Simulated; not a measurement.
# Photoemission of amorphous Ga2O3, part 3 of 7

Wanted: XPS lines and valence band of amorphous Ga2O3, from a random start taken through short hot and cool dynamics.

DFT, PBE, plane-wave PAW, scalar-relativistic; PAW set soft_1.

So far. Step 3 (Dynamics at 3000 K): Beyond half the shortest lattice vector, 3.7 Å, g(r) counts periodic images.

## Step 4: Dynamics at 1650 K

A short run with the thermostat set to 1650 K, starting from rest and too brief to equilibrate, lets it settle further; the cutoff and mesh are cut down, since only a plausible structure is wanted.

File input.yaml:

```yaml
crystal:
  lattice:
    - [7.4356147782, 0.0, 0.0]
    - [0.0, 7.4356147782, 0.0]
    - [0.0, 0.0, 7.4356147782]
  atoms:
    - { symbol: Ga, position: [0.4978593572, 0.2879559174, 0.6166594719] }
    - { symbol: Ga, position: [0.2651063956, 1.1008752128, 0.8880611077] }
    - { symbol: Ga, position: [-0.1993171047, 1.087809342, 0.6875530247] }
    - { symbol: Ga, position: [0.6961654504, 0.071020245, 0.2122763593] }
    - { symbol: Ga, position: [0.9049486807, 0.5418072767, 0.8062651712] }
    - { symbol: Ga, position: [0.5616930219, 0.4343067939, 0.1889390911] }
    - { symbol: Ga, position: [0.3197182198, 0.5808811553, 0.8886269026] }
    - { symbol: Ga, position: [0.7744903125, 0.7432567861, 0.4392536528] }
    - { symbol: Ga, position: [0.3176346974, 1.1096651608, 0.2889870422] }
    - { symbol: Ga, position: [0.0087910026, 0.4101562666, 0.1311739752] }
    - { symbol: Ga, position: [0.0149165511, 0.8530344384, 1.1349506625] }
    - { symbol: Ga, position: [0.3995199515, 0.6978442134, 0.4071165434] }
    - { symbol: Ga, position: [0.590745011, 0.8180420343, 0.8476324645] }
    - { symbol: Ga, position: [0.151335146, 0.390924215, 0.563182418] }
    - { symbol: O, position: [0.3033115911, 0.1545470062, 0.5471673237] }
    - { symbol: O, position: [0.9179528132, -0.0556020868, 0.3380798488] }
    - { symbol: O, position: [1.3420474388, 0.890915274, -0.1753165644] }
    - { symbol: O, position: [0.1182974808, 0.0355102927, 0.05308426] }
    - { symbol: O, position: [0.7365244864, 1.0426875375, -0.0712491606] }
    - { symbol: O, position: [0.8049852758, 0.3172925754, 0.1911779924] }
    - { symbol: O, position: [0.7350237913, 0.343992962, 0.6981674784] }
    - { symbol: O, position: [0.5540929001, 0.4486347637, 0.4089839388] }
    - { symbol: O, position: [0.9356869627, 0.5775020208, 0.5614471589] }
    - { symbol: O, position: [0.442832041, 0.2248887249, 1.1182643753] }
    - { symbol: O, position: [0.5896920107, 0.0797745489, 0.4404034496] }
    - { symbol: O, position: [1.0752145668, 0.2896071743, 0.801433362] }
    - { symbol: O, position: [0.5524505702, 0.7835517341, 0.6189316682] }
    - { symbol: O, position: [0.169494279, 0.4214694855, 0.3092771853] }
    - { symbol: O, position: [0.3345333925, 0.5465442173, 0.6526586679] }
    - { symbol: O, position: [-0.1672311717, 0.659753916, 0.2090295519] }
    - { symbol: O, position: [0.5480485441, 0.5110460779, 0.9629823446] }
    - { symbol: O, position: [0.15229067, 0.5687277999, 0.0507597624] }
    - { symbol: O, position: [0.5509527043, 0.7651454809, 0.193433296] }
    - { symbol: O, position: [0.8818361098, 0.770723194, 0.9385284422] }
    - { symbol: O, position: [0.2187916329, 0.8613140641, 0.3117345515] }
kpoints:
  mp_grid: { grid: [1, 1, 1] }
scf:
  occupations: { method: fermi_dirac, width: 0.1 }
  n_extra_bands: 23
hamiltonian:
  xc: pbe
  pseudopotentials: { kind: paw, paw: { folder: soft_1 } }
output:
  forces: true
basis:
  ecutwfc: 320
md:
  timestep: 1.5
  n_steps: 396
  ensemble: nvt_langevin
  temperature: 1650
  seed: 1
```

The run is started by

```
> dft run input.yaml --threads 8 --pin off --max-ram 23552MiB --backend cpu --events-out ev --progress --plain --runs-dir out
```

Numbers of over 12 decimals in the logs are rounded to 6 here.

The program printed:

```text
[...]
Crystal: 35 atoms, lattice volume = 411.103 Å³
Basis set: ecut = 320 eV, 5377 PW (Γ), exchange–correlation on 90×90×90 points (8 copies of the dense FFT grid, shifted against one another)
Bands: 177, of which v1, the nominal top of the filled ones, is band 154 counted from 1 (153 counted from 0)
Symmetry: 1 space group operations
k-points: 1
[...]
SCF iter   1: F=—  HF=-64869.582322 eV  |F-HF|=—  |Δ(HF+E_count)|=         —  Δρ=1.14e-1  dr2=3.22e1  ethr=3.10e-3  ⟨swp⟩=5.0  Hψ=557  notcnv=0  defer=7
[...]
SCF iter  18: F=-64860.146888 eV  HF=-64860.146888 eV  |F-HF|=6.10e-9  |Δ(HF+E_count)|=   2.32e-9  Δρ=1.37e-6  dr2=7.83e-9  ethr=1.14e-11  ⟨swp⟩=3.0  Hψ=488  notcnv=0
SCF 1 converged in 18 iterations: F = -64860.146888 eV  dr2 = 7.83e-9
[...]
md step     0: t =     0.00 fs  T =     0.0 K  F+E_penalty+E_count = -64860.14688780 eV  E_kin = 0.000000 eV  (18 SCF iters)
[...]
SCF iter   9: F=-64860.326041 eV  HF=-64860.326041 eV  |F-HF|=8.18e-9  |Δ(HF+E_count)|=   1.51e-9  Δρ=1.55e-6  dr2=1.08e-8  ethr=1.14e-11  ⟨swp⟩=3.0  Hψ=490  notcnv=0
SCF 2 converged in 9 iterations: F = -64860.326041 eV  dr2 = 1.08e-8
md step     1: t =     1.50 fs  T =    88.5 K  F+E_penalty+E_count = -64860.32604076 eV  E_kin = 0.400224 eV  (9 SCF iters)
[...]
SCF iter  11: F=-64860.817681 eV  HF=-64860.817681 eV  |F-HF|=1.79e-8  |Δ(HF+E_count)|=   2.15e-9  Δρ=2.07e-6  dr2=2.07e-8  ethr=1.14e-11  ⟨swp⟩=4.0  Hψ=492  notcnv=0
SCF 3 converged in 11 iterations: F = -64860.817681 eV  dr2 = 2.07e-8
md step     2: t =     3.00 fs  T =   246.3 K  F+E_penalty+E_count = -64860.81768128 eV  E_kin = 1.114471 eV  (11 SCF iters)
[... from here on, the SCF cycles and remarks between the steps are left out ...]
md step     3: t =     4.50 fs  T =   430.3 K  F+E_penalty+E_count = -64861.51970865 eV  E_kin = 1.946705 eV  (12 SCF iters)
md step     4: t =     6.00 fs  T =   631.3 K  F+E_penalty+E_count = -64862.33899835 eV  E_kin = 2.856089 eV  (12 SCF iters)
md step     5: t =     7.50 fs  T =   839.3 K  F+E_penalty+E_count = -64863.20664471 eV  E_kin = 3.796853 eV  (7 SCF iters)
md step     6: t =     9.00 fs  T =  1109.8 K  F+E_penalty+E_count = -64864.04540631 eV  E_kin = 5.020690 eV  (8 SCF iters)
md step     7: t =    10.50 fs  T =  1314.4 K  F+E_penalty+E_count = -64864.77689638 eV  E_kin = 5.946339 eV  (9 SCF iters)
md step     8: t =    12.00 fs  T =  1450.5 K  F+E_penalty+E_count = -64865.34783741 eV  E_kin = 6.562227 eV  (9 SCF iters)
md step     9: t =    13.50 fs  T =  1515.4 K  F+E_penalty+E_count = -64865.73879123 eV  E_kin = 6.855619 eV  (8 SCF iters)
md step    10: t =    15.00 fs  T =  1592.5 K  F+E_penalty+E_count = -64865.97903921 eV  E_kin = 7.204656 eV  (13 SCF iters)
md step    11: t =    16.50 fs  T =  1585.4 K  F+E_penalty+E_count = -64866.10375261 eV  E_kin = 7.172426 eV  (8 SCF iters)
md step    12: t =    18.00 fs  T =  1618.8 K  F+E_penalty+E_count = -64866.11650627 eV  E_kin = 7.323486 eV  (8 SCF iters)
md step    13: t =    19.50 fs  T =  1554.1 K  F+E_penalty+E_count = -64866.01561386 eV  E_kin = 7.030752 eV  (10 SCF iters)
md step    14: t =    21.00 fs  T =  1494.5 K  F+E_penalty+E_count = -64865.89455410 eV  E_kin = 6.761306 eV  (9 SCF iters)
md step    15: t =    22.50 fs  T =  1518.2 K  F+E_penalty+E_count = -64865.84908195 eV  E_kin = 6.868568 eV  (11 SCF iters)
md step    16: t =    24.00 fs  T =  1470.9 K  F+E_penalty+E_count = -64865.90540286 eV  E_kin = 6.654579 eV  (9 SCF iters)
md step    17: t =    25.50 fs  T =  1486.5 K  F+E_penalty+E_count = -64866.06860358 eV  E_kin = 6.725178 eV  (9 SCF iters)
md step    18: t =    27.00 fs  T =  1529.8 K  F+E_penalty+E_count = -64866.28829972 eV  E_kin = 6.921079 eV  (9 SCF iters)
md step    19: t =    28.50 fs  T =  1631.2 K  F+E_penalty+E_count = -64866.47612651 eV  E_kin = 7.379865 eV  (10 SCF iters)
md step    20: t =    30.00 fs  T =  1587.4 K  F+E_penalty+E_count = -64866.61390849 eV  E_kin = 7.181639 eV  (12 SCF iters)
md step    21: t =    31.50 fs  T =  1670.8 K  F+E_penalty+E_count = -64866.73034774 eV  E_kin = 7.558737 eV  (10 SCF iters)
md step    22: t =    33.00 fs  T =  1690.1 K  F+E_penalty+E_count = -64866.80520028 eV  E_kin = 7.646077 eV  (10 SCF iters)
md step    23: t =    34.50 fs  T =  1748.3 K  F+E_penalty+E_count = -64866.80759175 eV  E_kin = 7.909459 eV  (8 SCF iters)
md step    24: t =    36.00 fs  T =  1830.6 K  F+E_penalty+E_count = -64866.76101219 eV  E_kin = 8.281950 eV  (10 SCF iters)
md step    25: t =    37.50 fs  T =  1805.2 K  F+E_penalty+E_count = -64866.71486431 eV  E_kin = 8.166707 eV  (9 SCF iters)
md step    26: t =    39.00 fs  T =  1810.4 K  F+E_penalty+E_count = -64866.68913303 eV  E_kin = 8.190207 eV  (9 SCF iters)
md step    27: t =    40.50 fs  T =  1827.4 K  F+E_penalty+E_count = -64866.64318004 eV  E_kin = 8.267548 eV  (10 SCF iters)
md step    28: t =    42.00 fs  T =  1742.0 K  F+E_penalty+E_count = -64866.54701551 eV  E_kin = 7.881004 eV  (10 SCF iters)
md step    29: t =    43.50 fs  T =  1693.1 K  F+E_penalty+E_count = -64866.43446263 eV  E_kin = 7.659860 eV  (9 SCF iters)
md step    30: t =    45.00 fs  T =  1655.4 K  F+E_penalty+E_count = -64866.33301609 eV  E_kin = 7.489379 eV  (14 SCF iters)
md step    31: t =    46.50 fs  T =  1573.7 K  F+E_penalty+E_count = -64866.25866955 eV  E_kin = 7.119406 eV  (11 SCF iters)
md step    32: t =    48.00 fs  T =  1503.0 K  F+E_penalty+E_count = -64866.22239434 eV  E_kin = 6.799522 eV  (11 SCF iters)
md step    33: t =    49.50 fs  T =  1404.3 K  F+E_penalty+E_count = -64866.23949355 eV  E_kin = 6.353031 eV  (9 SCF iters)
md step    34: t =    51.00 fs  T =  1459.1 K  F+E_penalty+E_count = -64866.31993958 eV  E_kin = 6.600933 eV  (10 SCF iters)
md step    35: t =    52.50 fs  T =  1503.0 K  F+E_penalty+E_count = -64866.42424726 eV  E_kin = 6.799513 eV  (8 SCF iters)
md step    36: t =    54.00 fs  T =  1502.8 K  F+E_penalty+E_count = -64866.53980805 eV  E_kin = 6.798663 eV  (9 SCF iters)
md step    37: t =    55.50 fs  T =  1439.6 K  F+E_penalty+E_count = -64866.64295789 eV  E_kin = 6.512795 eV  (10 SCF iters)
md step    38: t =    57.00 fs  T =  1439.9 K  F+E_penalty+E_count = -64866.72081431 eV  E_kin = 6.514388 eV  (11 SCF iters)
md step    39: t =    58.50 fs  T =  1531.1 K  F+E_penalty+E_count = -64866.80805556 eV  E_kin = 6.926973 eV  (10 SCF iters)
[...]
md step    49: t =    73.50 fs  T =  1674.4 K  F+E_penalty+E_count = -64868.46493549 eV  E_kin = 7.575143 eV  (9 SCF iters)
md step    50: t =    75.00 fs  T =  1720.7 K  F+E_penalty+E_count = -64868.70033314 eV  E_kin = 7.784439 eV  (13 SCF iters)
md step    51: t =    76.50 fs  T =  1784.2 K  F+E_penalty+E_count = -64868.90970217 eV  E_kin = 8.071795 eV  (9 SCF iters)
md step    52: t =    78.00 fs  T =  1924.5 K  F+E_penalty+E_count = -64869.08164939 eV  E_kin = 8.706509 eV  (9 SCF iters)
md step    53: t =    79.50 fs  T =  1909.7 K  F+E_penalty+E_count = -64869.21009076 eV  E_kin = 8.639799 eV  (9 SCF iters)
md step    54: t =    81.00 fs  T =  1984.7 K  F+E_penalty+E_count = -64869.26831591 eV  E_kin = 8.978859 eV  (8 SCF iters)
md step    55: t =    82.50 fs  T =  1978.5 K  F+E_penalty+E_count = -64869.24232406 eV  E_kin = 8.950867 eV  (8 SCF iters)
md step    56: t =    84.00 fs  T =  2124.3 K  F+E_penalty+E_count = -64869.14352497 eV  E_kin = 9.610425 eV  (8 SCF iters)
md step    57: t =    85.50 fs  T =  2066.8 K  F+E_penalty+E_count = -64869.01074730 eV  E_kin = 9.350309 eV  (9 SCF iters)
md step    58: t =    87.00 fs  T =  1985.5 K  F+E_penalty+E_count = -64868.91070300 eV  E_kin = 8.982740 eV  (8 SCF iters)
md step    59: t =    88.50 fs  T =  1905.8 K  F+E_penalty+E_count = -64868.87304929 eV  E_kin = 8.621934 eV  (7 SCF iters)
[...]
SCF iter  12: F=-64868.888583 eV  HF=-64868.888583 eV  |F-HF|=7.64e-9  |Δ(HF+E_count)|=   2.82e-9  Δρ=1.55e-6  dr2=1.10e-8  ethr=1.14e-11  ⟨swp⟩=4.0  Hψ=497  notcnv=0
SCF 61 converged in 12 iterations: F = -64868.888583 eV  dr2 = 1.10e-8
md step    60: t =    90.00 fs  T =  1887.0 K  F+E_penalty+E_count = -64868.88858309 eV  E_kin = 8.536795 eV  (12 SCF iters)
SCF iter   1: F=—  HF=-64868.923760 eV  |F-HF|=—  |Δ(HF+E_count)|=         —  Δρ=8.05e-4  dr2=1.28e-3  ethr=2.88e-6  ⟨swp⟩=5.0  Hψ=478  notcnv=0  defer=17
[...]
SCF iter   4: F=—  HF=-64868.923696 eV  |F-HF|=—  |Δ(HF+E_count)|=   2.53e-5  Δρ=2.41e-5  dr2=2.27e-6  ethr=1.11e-8  ⟨swp⟩=2.0  Hψ=314  no
```

Wall time 5.8 min (8 threads of Arm Neoverse V2, shared host); peak memory 0.48 GiB.

The trajectory, sampled:

```csv
time (fs),T (K),potential (meV/atom)
0.0,0,0.0
39.0,1810,-186.9
79.5,1910,-258.9
118.5,1817,-281.9
159.0,2022,-340.9
198.0,1740,-333.0
237.0,1736,-350.7
277.5,1736,-340.6
316.5,1665,-328.8
357.0,1560,-344.4
396.0,1695,-321.0
435.0,1780,-349.6
475.5,1576,-333.8
514.5,1642,-331.3
555.0,1837,-387.3
594.0,1262,-315.5
```

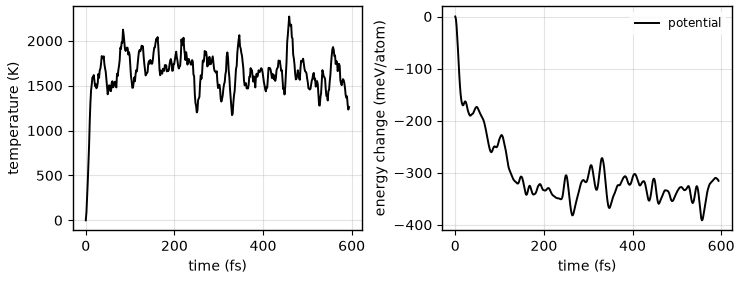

Temperature and energies against time.

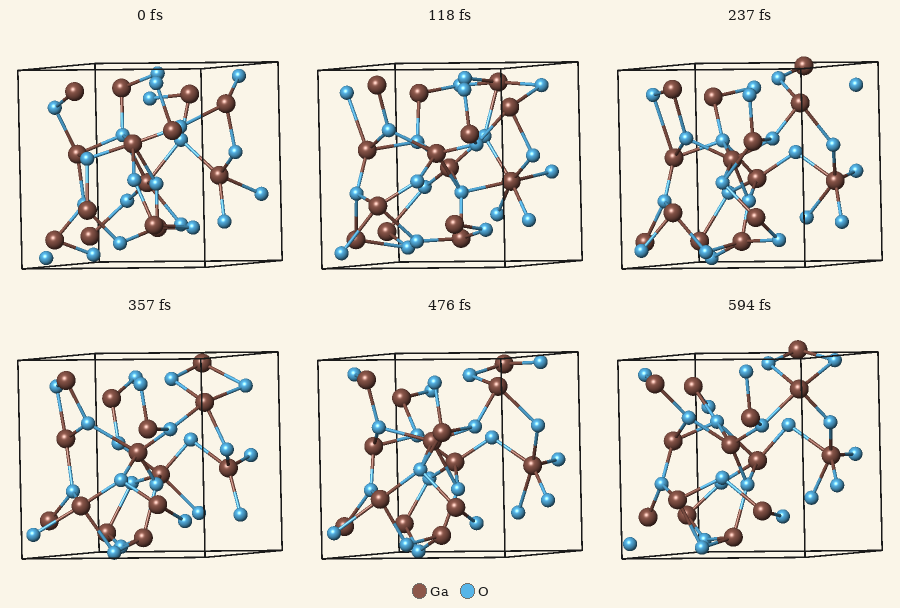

6 frames of the run. Bonds to atoms that aren't drawn are left out.

Mean square displacement at the end: Ga 0.78 Å², O 0.83 Å².

Positions (Å) and forces (eV/Å) at 594.0 fs:

```xyz
35
Lattice="7.436 0.000 0.000 0.000 7.436 0.000 0.000 0.000 7.436" Properties=species:S:1:pos:R:3:forces:R:3 pbc="T T T"
Ga    3.292    2.894    4.150    1.038   -0.305   -0.844
Ga    1.070    8.438    6.513    0.426   -1.780    0.066
Ga   -2.321    7.964    5.225    0.178   -2.730   -2.375
Ga    5.475    0.630    1.732   -1.116   -1.463    1.894
Ga    5.955    3.290    6.201   -2.630    1.356    0.104
Ga    3.185    3.211    0.679   -1.828    0.241    1.791
Ga    0.831    5.238    6.276    0.971    0.415   -0.364
Ga    6.166    5.719    3.633   -1.247    0.676    1.750
Ga    1.979    8.211    2.173    0.862   -1.614   -0.812
Ga   -0.140    2.926    1.465   -0.506    1.268   -2.710
Ga    0.246    5.764    8.876    0.261   -2.360   -1.694
Ga    3.125    5.841    3.456   -0.919   -1.272    0.031
Ga    4.914    5.709    7.600    2.005    2.832   -0.227
Ga    0.812    3.242    4.302   -1.500    1.020   -0.381
O     1.958    2.071    5.201    0.084   -0.693   -0.958
O     6.347    0.198    3.620   -0.302   -0.270    0.749
O     8.180    6.866   -1.984    0.730    1.262    0.621
O     0.401   -0.146    0.559    0.184    2.750    1.006
O     5.158    7.545   -0.462   -0.630   -1.061    1.540
O     5.579    2.348    1.466   -0.268    0.657   -0.870
O     4.838    2.274    4.880    1.479    1.453    1.962
O     3.465    4.010    2.616   -0.475   -0.761    0.484
O     6.723    4.400    4.913    1.158   -1.255   -0.091
O     2.659    1.419    7.791   -0.911    0.725    1.049
O     3.775    0.885    2.980   -2.393   -0.180   -0.412
O     7.450    2.563    6.806    0.462   -1.575    0.835
O     4.356    5.985    4.778    1.288    0.891   -0.308
O     0.790    2.093    2.731    1.116   -0.143    1.026
O     2.066    4.522    4.965    0.442   -0.081   -1.388
O    -0.485    4.389    2.550    0.900    0.815   -0.514
O     4.377    4.112    7.150   -0.398   -1.723   -1.602
O     1.517    4.389    0.549    0.668   -0.575   -0.308
O     5.147    6.166    2.036   -1.272    0.368   -2.710
O     6.673    5.073    7.215   -1.235    0.050    1.644
O     1.488    6.188    2.630    3.379    3.061    2.014
```

The pair distribution g(r) has structure finer than the step of the table below, so its rows give means over 0.5 Å, whole bins alone (the curve runs from 0.0325 to 5.17 Å). Peaks (Å: height): O–O 2.70: 2.42, 2.83: 3.81, 3.48: 2.05, 4.59: 1.23; O–Ga 1.85: 6.59, 2.24: 1.49, 4.00: 1.88, 4.20: 1.80; Ga–Ga 3.09: 3.29, 3.22: 2.10, 3.42: 2.14, 3.61: 1.92, 3.94: 1.24, 4.33: 1.37, 4.91: 1.12.

From the last frames. Table of pair distribution g(r) by r; means over each step:

```csv
r (Å),O–O,O–Ga,Ga–Ga
1.0,0,0,0
1.5,0,0.205,0
2.0,0,3.29,0
2.5,1.06,0.506,0.305
3.0,2.00,0.330,1.85
3.5,1.07,0.859,1.53
4.0,0.621,1.40,0.730
4.5,0.713,1.28,0.793
```

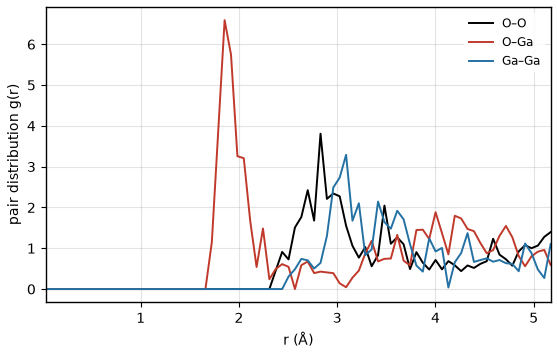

Pair distribution g(r) against r.

Beyond half the shortest lattice vector, 3.7 Å, g(r) counts periodic images.

Numbers from this step:

- free energy: -64871.1900 eV
- energy at zero smearing: -64871.1678 eV
- smearing term TS: 0.04438 eV
- Fermi energy: 7.679 eV
- gap by band count: 0.7955 eV

(Continued in part 4 of 7.)

[Logs are printed without paths, hosts, clocks, repeated set-up lines and the standing remarks that a program may print on its own settings, such as how far it seeks lower states.]

[Hosts, paths, dates, database ids (printed as entryN), source tags and the programs' standing remarks are cut or masked in the printed files.]

[Maps of the electrostatic potential energy from the program leave out the sawtooth potential of an applied field or a dipole correction, so their vacuum need not be flat; work functions include it.]
